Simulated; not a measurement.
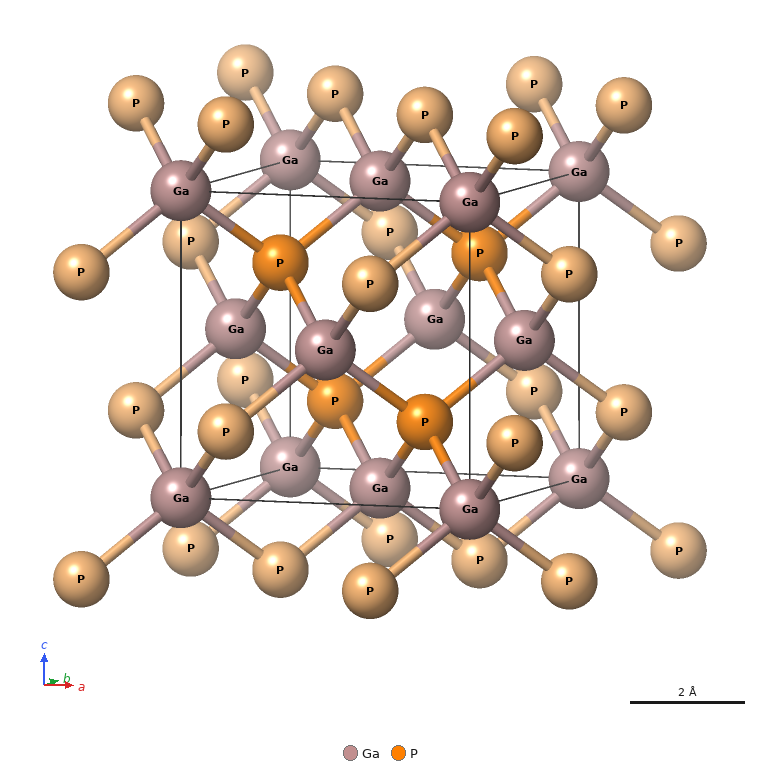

The input geometry (ball-and-stick view of the cell 4 times as large as that of the calculation, set on its symmetry axes, seen slightly off an axis; neighbours outside the cell are drawn fainter).

# Wannier-function calculation of GaP

System: GaP (2 atoms in the cell).
Method: maximally localised Wannier functions of PBE bands, plane waves, PAW, no spin polarisation.

The structure was built on a prototype by a generator. The geometry comes from this level: r2SCAN. It belongs to a series of runs on one base structure; here: all s p, disentangled.

### Input
```yaml
crystal:
  lattice:
    - [0.0, 2.7253992957, 2.7253992957]
    - [2.7253992957, 0.0, 2.7253992957]
    - [2.7253992957, 2.7253992957, 0.0]
  atoms:
    - { symbol: Ga, position: [0.0, 0.0, 0.0] }
    - { symbol: P, position: [0.25, 0.25, 0.25] }
kpoints:
  mp_grid: { grid: [6, 6, 6] }
  band_path:
    path:
      - [[0.0, 0.0, 0.0], [-0.5, -0.5, -7.878557920405e-34], [-0.375, -0.375, 0.25]]
      - [[-0.375, -5.793366411008e-18, 0.375], [0.0, 0.0, 0.0], [-1.066459834502e-16, -6.27494068055e-19, 0.5], [-0.5, -0.25, 0.25], [-0.5, -0.5, -7.878557920405e-34]]
    npoints: 10
hamiltonian:
  xc: pbe
scf:
  occupations: { method: fixed }
  n_extra_bands: 8
output:
  forces: false
  stress: false
  eigenvalues: true
  wannier:
    kmesh: [6, 6, 6]
    projections:
      - { species: P, l: s, shell: 3 }
      - { species: P, l: p, shell: 3 }
      - { species: Ga, l: s, shell: 4 }
      - { species: Ga, l: p, shell: 4 }
    minimise: true
    write_hr: true
    conv_tol: 1.0e-08
    max_iter: 3000
    disentanglement: { window: [-18.91, 24.74], frozen_window: [-0.91, 10.24] }
  write_density: true
  write_potential: true
  elf: true
  volumetric_format: npy
```

### File wannier.win
```
! dft wannier90 interface
! projections by site (counted from 0) and shell: 1 3S, 1 3P, 0 4S, 0 4P
! states of the run's bands (counted from 1): 6-21
num_bands = 16
num_wann  = 8
num_iter  = 2000
conv_tol = 1e-8
conv_window = 5
dis_win_min = -18.91
dis_win_max = 24.74
dis_froz_min = -0.91
dis_froz_max = 10.24
dis_num_iter = 10000
guiding_centres = true
write_hr = true

begin unit_cell_cart
Ang
                      0.0             2.7253992957             2.7253992957
             2.7253992957                      0.0             2.7253992957
             2.7253992957             2.7253992957                      0.0
end unit_cell_cart

begin atoms_frac
Ga                       0.0                      0.0                      0.0
P                       0.25                     0.25                     0.25
end atoms_frac

mp_grid = 6 6 6
```

Command:
```bash
dft run input.yaml --threads 4 --pin off --max-ram 3686MiB --backend cpu --events-out ev --progress --plain --runs-dir out
```

### Log
```
scf.n_extra_bands = 8 over 9 filled bands (N_el = 18.0): the run solves 17 bands
Engine: dft, aarch64-unknown-linux-gnu
Pseudopotentials: kind: paw
Pseudopotential: Ga, paw, valence charge 13, recommended cutoff 420 eV (normal), Ga.paw
Pseudopotential: P, paw, valence charge 5, recommended cutoff 420 eV (normal), P.paw
Functional definition: PBE
  parameter kappa = 0.804
  parameter beta = 0.06672455060314922
  exchange = pbe_x(kappa = kappa, mu = beta*pi^2/3)
  correlation = pbe_c(beta = beta)
Crystal: 2 atoms, lattice volume = 40.487 Å³
Basis set: ecut = 420 eV, 749 PW (Γ)
Bands: 17, of which v1, the nominal top of the filled ones, is band 9 counted from 1 (8 counted from 0)
Symmetry: 24 space group operations
Space group: F-43m (ITA 216), of the structure as read, at distance tolerance 3.4e-5 Å
k-points: 16 of 216 (time reversal used)
Non-local potential: Ga, projectors of the file, l = 0: 2, l = 1: 2, l = 2: 3, l = 3: 1
Non-local potential: P, projectors of the file, l = 0: 2, l = 1: 2, l = 2: 2
PAW form: soft (Blöchl's): semilocal exchange-correlation on the pseudo side does not see the compensation charge
PAW one-centre angular grid: Ga, 590 points (default); XC on 64 Gauss nodes
PAW one-centre angular grid: P, 110 points (default); XC on 64 Gauss nodes
Initial density: superposition of atomic densities (neutral atoms: chi_scale 0, normalization atom), corrected by the library's trained network
Initial wavefunctions: pseudopotential atomic-orbital guess
Functional: x = pbe(κ = 0.804, μ = 0.2195149727645171), c = pbe(β = 0.06672455060314922)
SCF iter   1: F=—  HF=-4539.535043 eV  |F-HF|=—  |Δ(HF+E_count)|=         —  Δρ=1.54e-3  dr2=9.28e-4  ethr=1.77e-3  ⟨swp⟩=5.0  Hψ=1292  notcnv=0  defer=91
preconditioner: auto → none  [insulator: Δε(μ)=1.644 eV  Ē_g=18.796 eV  n_scr=14 (ndim 8)  ℏωp=24.8 eV  f_vac=0.011  ε∞_Penn≈2.7]
SCF iter   2: F=—  HF=-4539.534493 eV  |F-HF|=—  |Δ(HF+E_count)|=   5.50e-4  Δρ=1.40e-3  dr2=4.99e-4  ethr=5.15e-6  ⟨swp⟩=2.9  Hψ=618  notcnv=0  defer=93
SCF iter   3: F=—  HF=-4539.534238 eV  |F-HF|=—  |Δ(HF+E_count)|=   2.55e-4  Δρ=5.62e-4  dr2=8.46e-5  ethr=2.77e-6  ⟨swp⟩=2.0  Hψ=403  notcnv=0  defer=91
SCF iter   4: F=—  HF=-4539.534288 eV  |F-HF|=—  |Δ(HF+E_count)|=   5.00e-5  Δρ=2.50e-4  dr2=1.25e-5  ethr=4.70e-7  ⟨swp⟩=2.0  Hψ=399  notcnv=0  defer=90
SCF iter   5: F=—  HF=-4539.534282 eV  |F-HF|=—  |Δ(HF+E_count)|=   5.80e-6  Δρ=7.39e-5  dr2=1.69e-6  ethr=6.97e-8  ⟨swp⟩=2.2  Hψ=333  notcnv=0  defer=90
SCF iter   6: F=—  HF=-4539.534282 eV  |F-HF|=—  |Δ(HF+E_count)|=   1.35e-8  Δρ=4.66e-5  dr2=4.24e-7  ethr=9.41e-9  ⟨swp⟩=2.9  Hψ=362  notcnv=0  defer=90
SCF iter   7: F=-4539.534282 eV  HF=-4539.534282 eV  |F-HF|=2.18e-8  |Δ(HF+E_count)|=   1.35e-7  Δρ=1.01e-5  dr2=1.86e-8  ethr=5.56e-10  ⟨swp⟩=7.9  Hψ=1847  notcnv=0
SCF 1 converged in 7 iterations: F = -4539.534282 eV  dr2 = 1.86e-8
  greatest PAW one-centre occupation: 0.994 electrons in one spin orbital (limit 2), on the Ga atom at site 0 (counted from 0), in its partial waves of l = 2
```

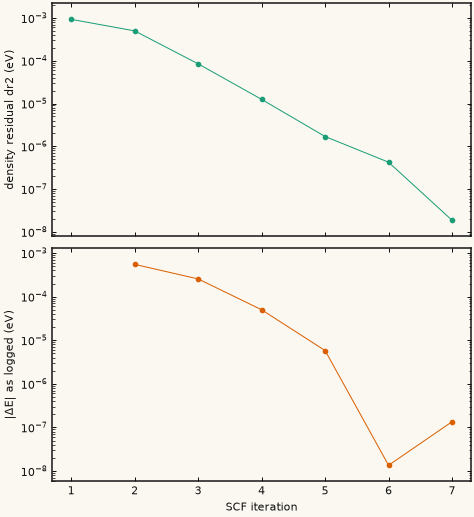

Convergence of the self-consistent field: density residual dr2 and size of the energy change against the SCF iteration. The residual falls at every step.

```
NSCF: frozen V_eff on 62 k-points
NSCF: frozen V_eff on 19 k-points
the Wannier pass solved 19 of the 216 points of its mesh, and has the states at the others by symmetry: states obtained by the crystal's operations at points that were solved too leave a residual of 2.33e-13 eV (read by the count's bands and the next), within 6.67e-6 eV
NSCF: frozen V_eff on 19 k-points
the Wannier pass solved 19 of the 216 points of its mesh, and has the states at the others by symmetry: states obtained by the crystal's operations at points that were solved too leave a residual of 2.43e-13 eV (read by the count's bands and the next), within 6.67e-6 eV
SCF converged after 7 iterations
Free energy (F): -4539.534282 eV
Harris-Foulkes:  -4539.534282 eV  (|F-HF|=2.18e-8)
Internal energy: -4539.534282 eV  (E = F + TS)
E sigma→0 (E₀):  -4539.534282 eV
Fermi energy:    7.090189 eV
--- Per-component energies (eV) ---
  E_band       = -58.207127
  E_kinetic    = 186.367522
  E_local      = -2200.659003  (includes V_loc(G=0)·N_el)
  E_nonlocal   = 458.867642
  E_hartree    = 1017.664070
  E_xc         = -130.786146
  E_vxc        = -119.040095  (∫ρ·V_xc dr)
  E_paw        = -2558.415226  (= ΣΔE_a)
  E_vpaw       = -419.063381  (= ΣTr[D̂ρ^β])
  E_aug_tail   = -0.000104  (compensation charges beyond the density's cutoff)
  E_ewald      = -1312.573038
  E_smearing   = -0.000000  (= −TS)
  E_closure    = 0.000000  (closes the sum)
  Σ components = -4539.534282   (vs F -4539.534282, Δ=0.00e0)
--- Band table (eV; the first three rows and the last of 16) ---
  k-point 0: bands = ["-7.4481", "-7.4481", "-7.4481", "-7.3487", "-7.3487", "-5.4021", "7.0902", "7.0902", "7.0902", "8.9157", "10.9710", "10.9710", "10.9710", "15.8944", "16.8082", "16.8082", "19.5245"]
  k-point 1: bands = ["-7.4713", "-7.4403", "-7.4403", "-7.3486", "-7.3486", "-5.0459", "4.7027", "6.7190", "6.7190", "9.5020", "11.5192", "11.5192", "12.1143", "16.0094", "16.0094", "17.1415", "18.8765"]
  k-point 2: bands = ["-7.5119", "-7.4277", "-7.4277", "-7.3451", "-7.3451", "-4.0987", "1.8819", "6.1829", "6.1829", "8.9870", "11.8959", "11.8959", "14.6856", "16.6852", "16.6852", "16.7813", "21.8780"]
  k-point 15: bands = ["-7.5526", "-7.4021", "-7.3880", "-7.3691", "-7.3356", "-2.3669", "0.4822", "3.7144", "3.8267", "10.5657", "10.7345", "14.6347", "14.6584", "18.6322", "18.9012", "20.6074", "20.8343"]
Wannier search: line search 1 of at most 3000: gauge-dependent spread (as the search counts it) 5.8264479 Å², largest recent change 1.7e0 Å² and fall left 6.8e-3 Å² against conv_tol 1.0e-8 Å², 0 stops escaped
WARN: [file] by an estimate from the overlaps, the levels of the selected subspace lie 0.025 eV from the frozen bands on average, midway between mesh points. Up to 0.02 eV counts as a good interpolation. More projections, another frozen window or a finer output.wannier.kmesh can bring them closer
```

### File rho_z.tsv
```
# z_ang	rho[e/angstrom^3]
# format = dft-planar-average/11
# lattice	0.000000000	2.725399296	2.725399296
# lattice	2.725399296	0.000000000	2.725399296
# lattice	2.725399296	2.725399296	0.000000000
# sites	2
# site	31	0.000000000	0.000000000	0.000000000
# site	15	1.362699648	1.362699648	1.362699648
0.000000	1.502419e0
0.142752	1.373126e0
0.285503	1.041153e0
0.428255	7.236565e-1
0.571007	5.222817e-1
0.713759	4.157245e-1
0.856510	3.554540e-1
0.999262	3.138042e-1
1.142014	2.824337e-1
1.284766	2.588785e-1
1.427517	2.400171e-1
1.570269	2.215954e-1
1.713021	2.005051e-1
1.855772	1.771888e-1
1.998524	1.542597e-1
2.141276	1.346610e-1
2.284028	1.202741e-1
2.426779	1.116422e-1
2.569531	1.094094e-1
2.712283	1.146681e-1
2.855035	1.298459e-1
2.997786	1.598721e-1
3.140538	2.171842e-1
3.283290	3.335703e-1
3.426041	5.606555e-1
3.568793	9.205507e-1
3.711545	1.308889e0
```

### File v_z.tsv
```
# z_ang	v_es[eV]	v_tot[eV]
# format = dft-planar-average/11
# xc	pbe
# density_cutoff_ev	1680
# datasets	Ga=:simpson_from_first_knot:soft	P=:simpson_from_first_knot:soft
# lattice	0.000000000	2.725399296	2.725399296
# lattice	2.725399296	0.000000000	2.725399296
# lattice	2.725399296	2.725399296	0.000000000
# sites	2
# site	31	0.000000000	0.000000000	0.000000000
# site	15	1.362699648	1.362699648	1.362699648
0.000000	1.385249e0	-9.983924e0
0.142752	2.640520e-1	-1.139694e1
0.285503	-1.007917e0	-1.282760e1
0.428255	-2.208040e0	-1.407213e1
0.571007	-3.078787e0	-1.489004e1
0.713759	-3.429330e0	-1.508994e1
0.856510	-3.179698e0	-1.459213e1
0.999262	-2.384596e0	-1.345365e1
1.142014	-1.193212e0	-1.182025e1
1.284766	2.691807e-1	-9.843618e0
1.427517	1.989539e0	-7.598090e0
1.570269	3.897747e0	-5.193691e0
1.713021	5.776781e0	-2.841825e0
1.855772	7.368304e0	-7.901344e-1
1.998524	8.497801e0	7.638388e-1
2.141276	9.163730e0	1.784371e0
2.284028	9.478806e0	2.360272e0
2.426779	9.505758e0	2.523654e0
2.569531	9.253386e0	2.275937e0
2.712283	8.683580e0	1.603339e0
2.855035	7.789350e0	4.748986e-1
2.997786	6.720635e0	-1.021272e0
3.140538	5.658234e0	-2.695432e0
3.283290	4.697180e0	-4.361899e0
3.426041	3.840698e0	-5.920549e0
3.568793	3.055059e0	-7.344903e0
3.711545	2.280909e0	-8.662670e0
```

### File wannier.spreads.toml
```
omega_i_ang2 = 11.344482730684405
omega_d_ang2 = 0.07455277147918615
omega_od_ang2 = 1.7056294953617026
omega_total_ang2 = 13.124664997525294
least_projectability = 0.6676505735860212
b_vectors_match_mmn = true
n_iter = 26
converged = true
rejected_fitted_steps = 0
dis_converged = true
dis_n_iter = 241
dis_n_moved = 0
dis_level_miss = 0.024636407192084306

[[wannier]]
r = [0.9793088956453538, 1.746090399776767, 0.9793088960602905]
spread = 1.3925737897907675

[[wannier]]
r = [1.7460903996932644, 0.9793088962287746, 0.9793088967943462]
spread = 1.3925737932959263

[[wannier]]
r = [0.9793088970907613, 0.9793088965111234, 1.7460904001972002]
spread = 1.392573793366072

[[wannier]]
r = [1.7460903989448469, 1.7460903989337881, 1.7460903985912182]
spread = 1.392573795655423

[[wannier]]
r = [0.46488762305722836, 0.46488762552644847, -0.4648876193971722]
spread = 1.8885924550146047

[[wannier]]
r = [0.46488762154184377, -0.4648876215438341, 0.46488762425743907]
spread = 1.8885924551857034

[[wannier]]
r = [-0.46488762739630496, 0.46488761918886207, 0.46488762045742754]
spread = 1.8885924565241257

[[wannier]]
r = [-0.46488761739602813, -0.46488762312710696, -0.4648876253241701]
spread = 1.888592458692528

[[curvature_check]]
after_line_search = 11
omega_tilde_before_ang2 = 5.801683011350364
krylov_steps = 116
lowest_ritz_value_ang2 = -2.434286611707208
residual_ang2 = 1.604950232761036e-18
settled = true
first_negative_step = 3
curvature_along_ang2 = -1.3598084219227928
angle_rad = 1.5707963267948966
omega_tilde_after_ang2 = 3.4537874062833165
outcome = "escaped"

[[curvature_check]]
after_line_search = 26
omega_tilde_before_ang2 = 1.7801822668408889
krylov_steps = 24
lowest_ritz_value_ang2 = 1.8809585069165553
residual_ang2 = 1.3816780098996516e-8
settled = true
outcome = "no-negative-curvature"
```

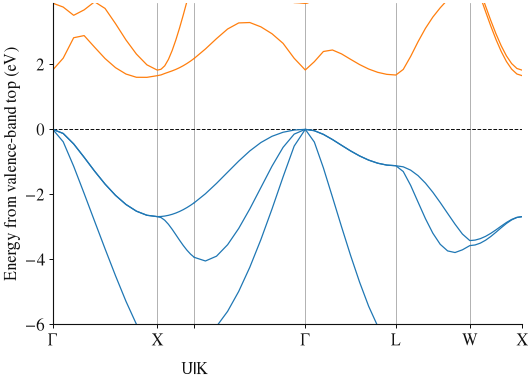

Band structure along Γ–X–U|K–Γ–L–W–X, with energies from the valence-band top. There is a gap of 1.60 eV on this path, indirect, from Γ to between Γ and X.

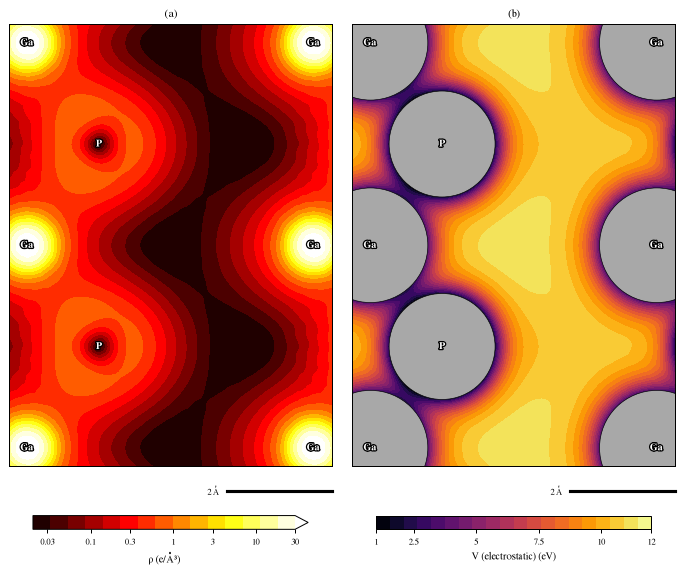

(a) valence charge density (pseudo); (b) electrostatic potential energy of an electron on the (011) plane of the conventional cell. Grey discs, where drawn, cover atomic cores. The section cuts through Ga and P sites. Ga–P (2.36 Å): ρ is about 0.55 e/Å³ halfway. Away from the nuclei the density in this plane falls to 0.02 e/Å³ at its lowest. Outside the cores the potential energy rises away from the atoms and is highest about 2.3 Å from the nearest atoms; outside the discs it spans about 10 eV, and its zero is arbitrary. The fields are those of the smooth PAW valence density.

### Results in brief

| quantity | value |
| --- | --- |
| outcome | converged |
| space group (tolerance 0.01 Å) | F-43m (216) |
| electrons treated | 18 |
| free energy | −4539.5343 eV |
| total spread of the Wannier functions | 13.125 Å² |
| Fermi energy | 7.090 eV |
| gap on the k-point mesh | 1.65 eV |
| hardware | 4 threads of Arm Neoverse N1, 54 GiB of memory available, shared host |
| wall time | 5.5 s (CPU time 17 s) |
| peak memory | 0.43 GiB |
